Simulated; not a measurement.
Input

```
crystal:
  periodic: [false, false, false]
  atoms:
    - {symbol: N, position_ang: [2.584335, 0.046250, 1.427273]}
    - {symbol: C, position_ang: [1.647901, 0.039383, 0.759359]}
    - {symbol: Ge, position_ang: [0.111991, 0.029814, -0.359050]}
    - {symbol: Cl, position_ang: [0.686060, 0.240666, -2.370764]}
    - {symbol: C, position_ang: [-1.027191, 1.464312, 0.145359]}
    - {symbol: N, position_ang: [-1.715985, 2.337013, 0.440352]}
    - {symbol: C, position_ang: [-0.816956, -1.609812, -0.116900]}
    - {symbol: N, position_ang: [-1.378055, -2.604725, 0.018671]}
basis:
  gaussian: {orbitals: def2-TZVPP}
hamiltonian: {xc: pbe0, dispersion: d4}
output: {orbitals: {seedname: orbitals}}
```

Launched as:

```sh
dft run in.yaml --threads 4 --pin off --events-out ev --progress --plain --max-ram 11315MiB
```

Geometry: PBE0-D4/def2-TZVP.

Method: RKS PBE0-D4/def2-TZVPP.

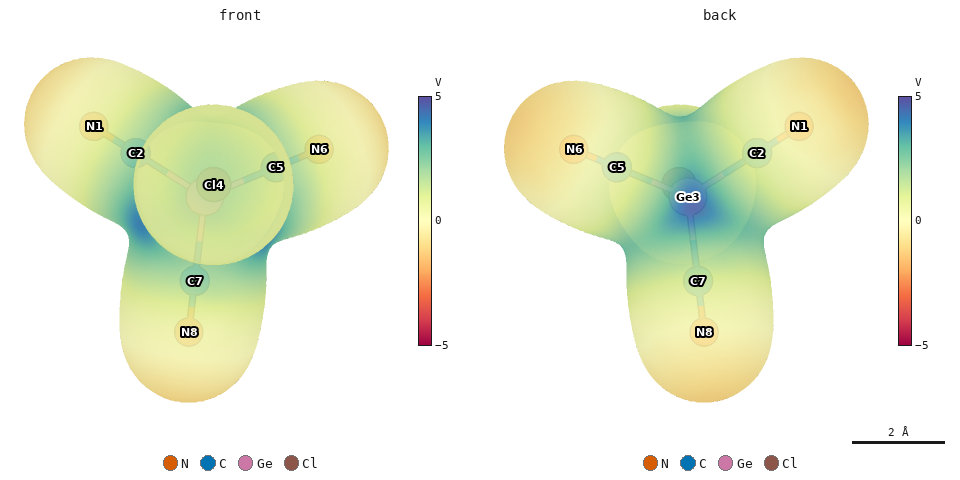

C3ClGeN3 (SMILES N#[C][Ge]([Cl])([C]#N)[C]#N). The molecular electrostatic potential painted on the density surface at 0.004 e/bohr³, seen from the front and from behind; the colour scale runs from red (negative) to blue (positive).

Which sites attract a positive test charge, and which a negative one?

A positive charge is drawn to the negative regions and a negative charge to the positive ones. The most negative region (about −1.2 V) lies over N1, N6 and N8, the most positive (about +4.1 V) over Ge3. Cl4 shows a σ-hole: about +1.6 V at the tip opposite its bond, against about +0.8 V on its flanks.

Run time: a run of the PBE0-D4/def2-TZVPP single point behind this (8 atoms in its input) took 5.5 s on 4 threads of Arm Neoverse V2. The host was shared with other jobs. The program was a development build.
